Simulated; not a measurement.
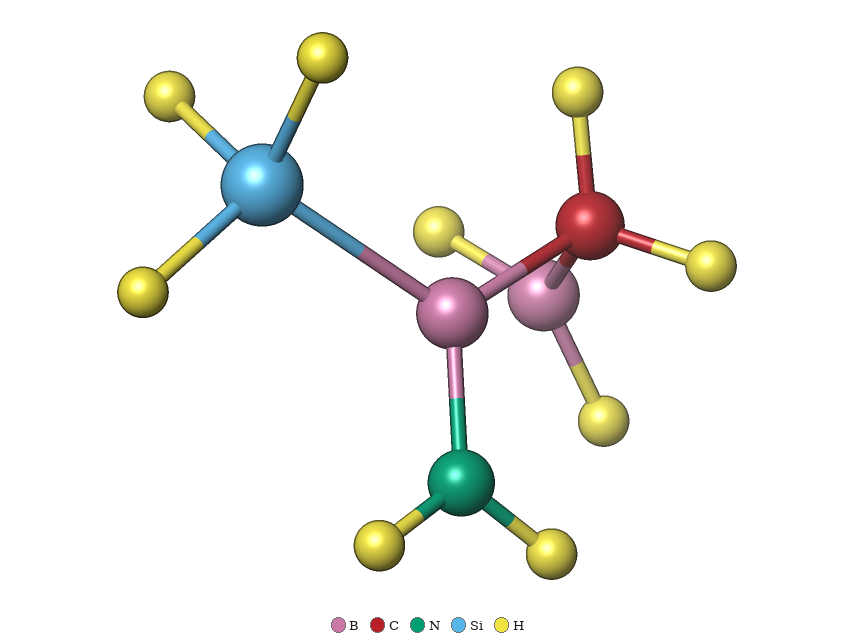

The computed structure is the end point of a PBE0-D4/def2-TZVP optimisation. Program: an electronic-structure code.

At this fixed geometry, give HOMO–LUMO gap (eV) at these levels: B97M-V/def2-TZVPP; BHLYP-D4/def2-TZVPP; HSE06 (plane-wave form)-D4/def2-TZVPP; PBE0-D4/def2-TZVPP; r2SCAN0-D4/def2-TZVPP; revPBE-D4/def2-TZVPP; ωB97M-V/def2-QZVPP; ωB97M-V/def2-SVP.

```csv
level,HOMO–LUMO gap (eV)
B97M-V/def2-TZVPP,4.73
BHLYP-D4/def2-TZVPP,8.46
HSE06 (plane-wave form)-D4/def2-TZVPP,5.52
PBE0-D4/def2-TZVPP,6.30
r2SCAN0-D4/def2-TZVPP,6.61
revPBE-D4/def2-TZVPP,4.24
ωB97M-V/def2-QZVPP,10.31
ωB97M-V/def2-SVP,10.55
```

Cost: 8 timed runs behind this (inputs of 14 atoms) needed 1.5 to 15 s of wall time each (median 2.4 s), on 4 threads of Intel Xeon Platinum 8581C. The hosts were shared, and the program was a development build.
